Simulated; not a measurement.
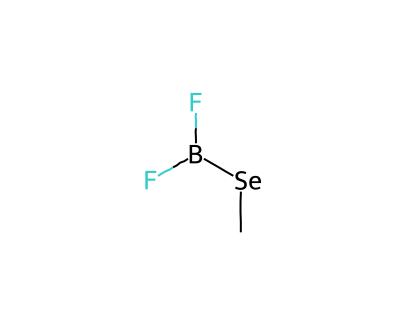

Give its SMILES.

C[Se]B(F)F

What is the molecular formula?

CH3BF2Se.

The parts below concern this one geometry. Atoms keep their numbers from picture to picture. The computed structure is the end point of a PBE0-D4/def2-TZVP optimisation.

**Charges**

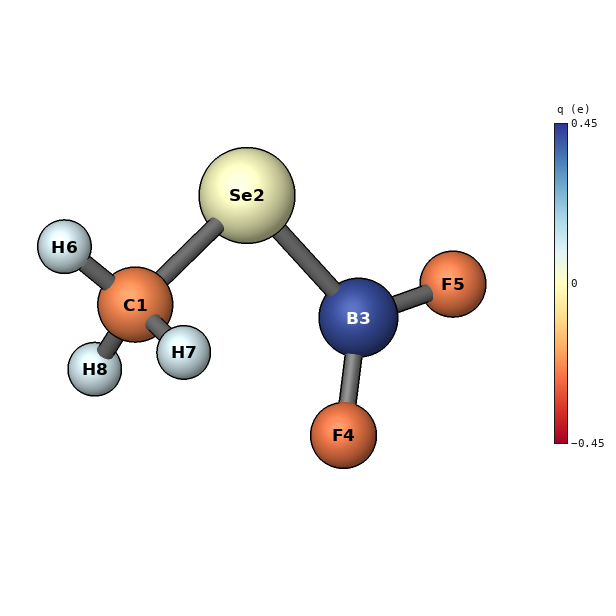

Atoms are coloured by their Mulliken charges. Level of theory: RKS r2SCAN-D4/def2-TZVPP.

List the Mulliken charges.

```csv
atom,value (e)
C1,−0.23
Se2,0.01
B3,0.41
F4,−0.25
F5,−0.24
H6,0.10
H7,0.10
H8,0.10
```

**Vibrations**

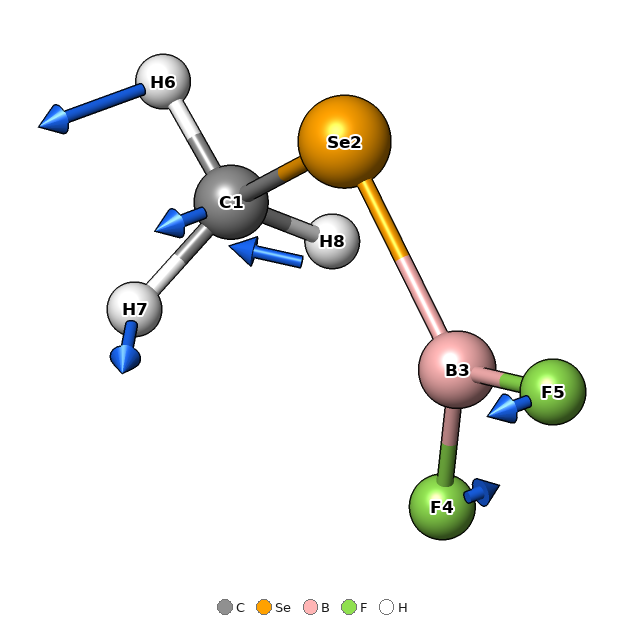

The arrows show one normal mode. Harmonic vibrations computed with RKS PBE0-D4/def2-TZVP at a stationary point of the same level.

Describe the motion.

A torsion or out-of-plane motion in which bond lengths and bond angles hardly change.

At what wavenumber does it lie?

101 cm⁻¹; it is mode 2 of 18 counted from the lowest.

**Electronic properties**

Method: RKS r2SCAN-D4/def2-TZVPP.

Give the dipole moment at this level.

2.04 D.

Give the dispersion correction at this level.

−3.6 kJ/mol.

Give the LUMO energy (Kohn–Sham orbital) at this level.

−0.59 eV.

Estimate the HOMO energy (Kohn–Sham orbital).

−6.40 eV.

Mulliken values depend strongly on the basis set and can even reverse the polarity of a bond.

Wall time of the runs with 8 atoms in the input: r2SCAN-D4/def2-TZVPP single point, 3.6 s; PBE0-D4/def2-TZVP relaxation, 24 s; PBE0-D4/def2-TZVP vibrational analysis, 1.8 min. They ran on 4 threads of Arm Neoverse V1. Launch command: `dft run in.yaml --threads 4 --pin off --events-out ev --progress --plain --max-ram 10444MiB`. Each time covers all that its run computed. The hosts were shared, and the program was a development build.
